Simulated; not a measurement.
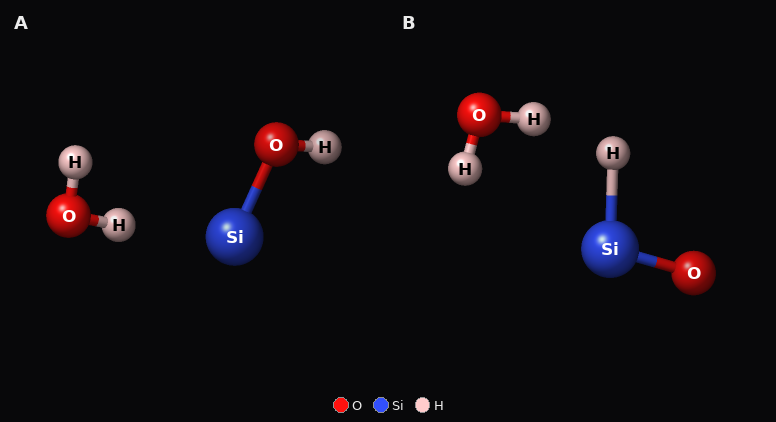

2 stationary structures of one formula. Charge −1, singlet. Geometries: PBE-D4/def2-SVPD. Electronic energies: PBE-D4/def2-SVPD, without zero-point energy. No frequency run is at hand to confirm each as a minimum.

### Rank them by energy, lowest first.

B is lowest; A lies 1.446 eV above it (Cs).

Timing: of two timed runs behind this (inputs of 6 atoms), the shorter took 40 s of wall time and the longer 51 s, on 2 threads of Arm Neoverse V2. The hosts were shared with other jobs. The program was a development build.
